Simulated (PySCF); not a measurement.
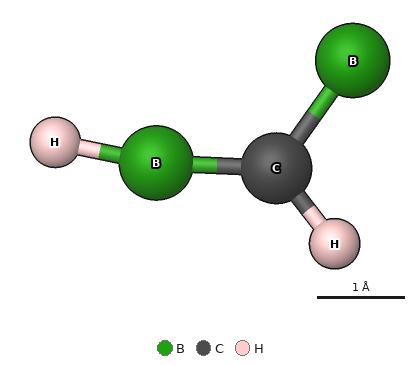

Figure 1. The structure as given in the input (ball-and-stick view, seen on its broad side). Bond lengths as drawn: B–C 1.39 to 1.53 Å, B–H 1.20 Å and C–H 1.11 Å.

## CH2B2: geometry relaxation

CH2B2, computed with RKS PBE0-D4/def2-TZVP, density fitting (PySCF 2.14.0).

### Input
```python
import json, numpy as np
from pyscf import gto, scf, dft, mp, cc
EV, BOHR = 27.211386245988, 0.529177210903
mol = gto.M(atom="""
B -0.404767 0.999305 -0.334601
C 0.158148 -0.423479 -0.356072
B 0.500508 -1.115674 0.803480
H 0.216669 -0.731795 -1.416034
H 0.739557 -1.554940 1.889035
""", basis="def2-tzvp", charge=0, spin=0, max_memory=4335, verbose=0)
def mean_field(mol, dm=None):
    mf = dft.RKS(mol, xc="pbe0").density_fit()
    mf.conv_tol = 1e-9; mf.grids.level = 4
    mf.kernel(dm0=dm)
    if not mf.converged: mf = mf.newton().run(mf.mo_coeff, mf.mo_occ)
    assert mf.converged
    return mf
def d4(mol):
    from pyscf.dispersion.dftd4 import DFTD4Dispersion
    real = gto.M(atom=[(mol.atom_pure_symbol(i), mol.atom_coord(i)) for i in range(5)], unit='B', charge=mol.charge, spin=None, basis='def2-svp', verbose=0)
    r = DFTD4Dispersion(real, xc="pbe0", atm=True).get_dispersion(grad=True); return r["energy"], r["gradient"]
def energy_and_gradient(mol, dm=None):
    mf = mean_field(mol, dm); e, g = d4(mol)
    return mf, (mf.e_tot + e) * EV, (mf.nuc_grad_method().kernel()[:5] + g) * EV / BOHR
out = {}
# rational-function steps on a BFGS-updated Hessian; the first Hessian (eV/A^2) comes from GFN2-xTB
H = np.load("h0.npy"); x = mol.atom_coords(unit="A").ravel(); dm = old = None; trust = 0.2; steps = []
for it in range(90):
    mol.set_geom_(x.reshape(-1, 3), unit="A"); mf, e, g = energy_and_gradient(mol, dm); g = g.ravel(); dm = mf.make_rdm1()
    print(f"relax step {it + 1}: E = {e:.6f} eV, largest force component {abs(g).max():.4f} eV/A", flush=True); steps.append([e, x.reshape(-1, 3).tolist(), (-g).reshape(-1, 3).tolist()])
    if abs(g).max() < 0.008: out['converged'] = True; break
    if old is not None:
        s, z = x - old[0], g - old[1]
        if s @ z > 1e-8: H = H + np.outer(z, z) / (s @ z) - np.outer(H @ s, H @ s) / (s @ H @ s)
        trust = max(0.03, trust / 2) if e > old[2] + 1e-4 else min(0.35, trust * 1.3)
    w, V = np.linalg.eigh(H); w = np.maximum(abs(w), 0.08); f = V.T @ g; M = np.diag(np.append(w, 0.0)); M[-1, :-1] = M[:-1, -1] = f
    dx = V @ (-f / (w - np.linalg.eigvalsh(M)[0])); big = np.linalg.norm(dx.reshape(-1, 3), axis=1).max(); dx *= min(1, trust / big)
    old = (x, g, e); x = x + dx
out.update(energy=e, forces=steps[-1][2], positions=steps[-1][1], steps=steps)
out['s2'] = mf.spin_square()[0]; out['nelec'] = mol.nelec
print(f"Total energy {out['energy']:.6f} eV, <S^2> {out['s2']:.4f}")
json.dump(out, open("out.json", "w"), default=float)
```

Launch command:
```bash
OMP_NUM_THREADS=2 python run.py
```

### What the program printed
```
relax step 1: E = -2414.593367 eV, largest force component 0.5287 eV/A
relax step 2: E = -2414.619374 eV, largest force component 0.3098 eV/A
relax step 3: E = -2414.620753 eV, largest force component 0.0661 eV/A
relax step 4: E = -2414.620826 eV, largest force component 0.0090 eV/A
relax step 5: E = -2414.620830 eV, largest force component 0.0050 eV/A
```

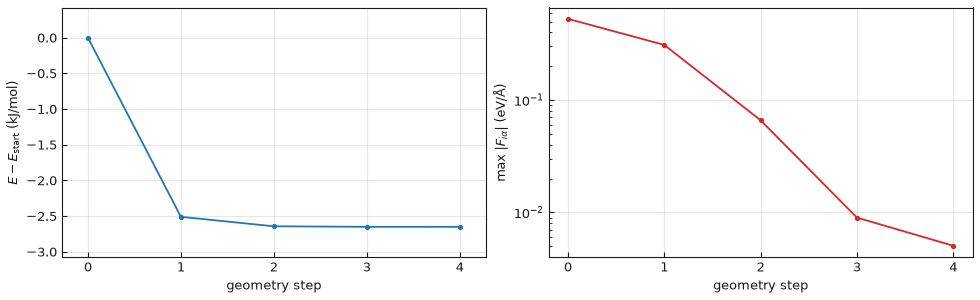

Figure 2. Progress of the relaxation, step by step (the first geometry is step 0 here and step 1 in the log).

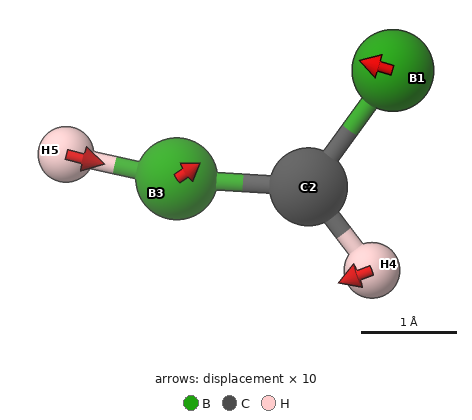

Figure 3. The starting structure with the displacements as red arrows, magnified 10 times (ball-and-stick view, seen at a tilt). The two geometries are laid on each other by the best rigid fit. The largest move after the best rigid fit is that of H5, 0.043 Å. By element the largest moves are H 0.043 Å, B 0.038 Å, C 0.007 Å. Among the contacts that change: B3–H5 1.195 → 1.174 Å, C2–B3 1.393 → 1.375 Å, C2–H4 1.105 → 1.089 Å, B1–C2 1.530 → 1.518 Å. Among the angles that change: B1–C2–H4 107.0° → 110.7°, B1–C2–B3 122.7° → 120.2°, C2–B3–H5 171.0° → 173.1°. Over 4 geometry steps the energy falls by 2.65 kJ/mol. The largest force component goes from 0.53 to 0.005 eV/Å. (Atoms are counted from 1 in the order of the input.)

```
Total energy -2414.620830 eV, <S^2> 0.0000
```

### Trajectory as extended XYZ (Å, eV, eV/Å), 5 frames, from step=1 to step=5
```
5
Properties=species:S:1:pos:R:3:forces:R:3 step=1 energy=-2414.59337
B    -0.4048    0.9993   -0.3346    0.1274  -0.3059   0.0946
C     0.1581   -0.4235   -0.3561    0.1106  -0.2664   0.1447
B     0.5005   -1.1157    0.8035   -0.1653   0.3886  -0.2565
H     0.2167   -0.7318   -1.4160    0.0167   0.0389   0.5287
H     0.7396   -1.5549    1.8890   -0.0894   0.1447  -0.5113
5
Properties=species:S:1:pos:R:3:forces:R:3 step=2 energy=-2414.61937
B    -0.3974    0.9855   -0.3026    0.0215  -0.0526   0.0087
C     0.1593   -0.4284   -0.3635   -0.0164   0.0777   0.2503
B     0.4892   -1.0866    0.8000   -0.0481   0.0745  -0.3098
H     0.2271   -0.7554   -1.3961    0.0216  -0.0682  -0.0956
H     0.7318   -1.5419    1.8485    0.0214  -0.0314   0.1466
5
Properties=species:S:1:pos:R:3:forces:R:3 step=3 energy=-2414.62075
B    -0.3985    0.9889   -0.2929   -0.0063   0.0170   0.0052
C     0.1567   -0.4214   -0.3608   -0.0023  -0.0038  -0.0591
B     0.4906   -1.0925    0.7901    0.0076  -0.0100   0.0661
H     0.2280   -0.7559   -1.3945   -0.0005   0.0017   0.0003
H     0.7328   -1.5465    1.8458    0.0015  -0.0050  -0.0124
5
Properties=species:S:1:pos:R:3:forces:R:3 step=4 energy=-2414.62083
B    -0.3985    0.9890   -0.2919    0.0008  -0.0018   0.0001
C     0.1566   -0.4222   -0.3617   -0.0028   0.0052  -0.0066
B     0.4899   -1.0909    0.7919    0.0040  -0.0087   0.0090
H     0.2280   -0.7569   -1.3953    0.0003   0.0002   0.0052
H     0.7332   -1.5475    1.8461   -0.0024   0.0051  -0.0076
5
Properties=species:S:1:pos:R:3:forces:R:3 step=5 energy=-2414.62083
B    -0.3986    0.9887   -0.2920    0.0001  -0.0001   0.0002
C     0.1565   -0.4224   -0.3615    0.0004  -0.0013   0.0016
B     0.4899   -1.0912    0.7922   -0.0015   0.0031  -0.0050
H     0.2280   -0.7577   -1.3948    0.0002  -0.0002   0.0004
H     0.7330   -1.5467    1.8464    0.0008  -0.0016   0.0029
```

### Summary

```csv
quantity,value
outcome,converged
total energy,−2414.6208 eV
largest force (length of the vector) at the end,0.006 eV/Å
hardware,"2 threads of Oxide Virtual Turin-like, 27 GiB of memory available, shared host"
wall time,30 s (CPU time 56 s)
peak memory,1 GiB
```
